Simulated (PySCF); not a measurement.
**CH6AsBO: single-point calculation**

System: CH6AsBO, multiplicity 3, SMILES B[AsH]CO.
Method: PBE0/cc-pVDZ, UKS (PySCF 2.14.0).

The geometry is that of the parent species in another charge or spin state. The geometry comes from this level: PBE0-D4/def2-TZVP.

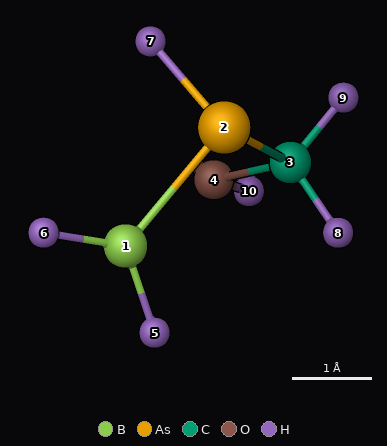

Fig. 1: The structure (ball-and-stick view, seen at a tilt; atoms are numbered from 1 in the order of the input).

Input file (input.py):
```python
from pyscf import gto, dft

mol = gto.M(
    atom='''
B       -1.745100       0.720700       0.174600
As      -0.052500       0.578300       1.183100
C        0.934400      -0.750500       0.124500
O        0.993700      -0.366400      -1.229200
H       -2.252200      -0.277400      -0.240900
H       -2.329500       1.759900       0.127400
H        0.664800       1.832300       0.733100
H        0.397000      -1.696700       0.266100
H        1.932000      -0.850400       0.566900
H        1.540600      -1.000900      -1.702600
''',
    max_memory=1860,
    basis='cc-pvdz',
    spin=2,
    verbose=3,
)

myscf = dft.UKS(mol, xc='pbe0')
myscf.conv_tol = 1e-08
myscf.grids.level = 4
myscf.kernel()

e_tot = myscf.e_tot
print('E = %.10f Eh' % e_tot)
```

Run as:
```bash
OMP_NUM_THREADS=1 python input.py
```

The program's output:
```
WARN: HOMO -0.132237761358059 >= LUMO -0.290198922113826

WARN: HOMO -0.0763319293400153 >= LUMO -0.182718842705425

WARN: HOMO -0.0925346549794095 >= LUMO -0.180089925952764

WARN: HOMO -0.139282072469524 >= LUMO -0.196118906819935

WARN: HOMO -0.134954119678782 >= LUMO -0.191952837627583

WARN: HOMO -0.135491726536355 >= LUMO -0.185509152499243

WARN: HOMO -0.136938110274919 >= LUMO -0.18557384888126

WARN: HOMO -0.136907627749768 >= LUMO -0.185540945439444

WARN: HOMO -0.137097986809647 >= LUMO -0.185326538534723

WARN: HOMO -0.137247607768601 >= LUMO -0.185447935045417

WARN: HOMO -0.137280186683112 >= LUMO -0.18542618443832

WARN: HOMO -0.137302241473783 >= LUMO -0.185431255336191

WARN: HOMO -0.137303628698047 >= LUMO -0.185431400586705

WARN: HOMO -0.137307767396458 >= LUMO -0.185429889309747

converged SCF energy = -2377.02936640913  <S^2> = 2.0065048  2S+1 = 3.0043334
E = -2377.0293664091 Eh
```

Summary:

```tsv
quantity	value
outcome	converged
total energy	−2377.029366 hartree
basis functions	99
⟨S²⟩	2.007
dipole moment	5.14 D
hardware	1 thread of Arm Neoverse V2, 24 GiB of memory available, shared host
wall time	39 s
peak memory	0.54 GiB
```
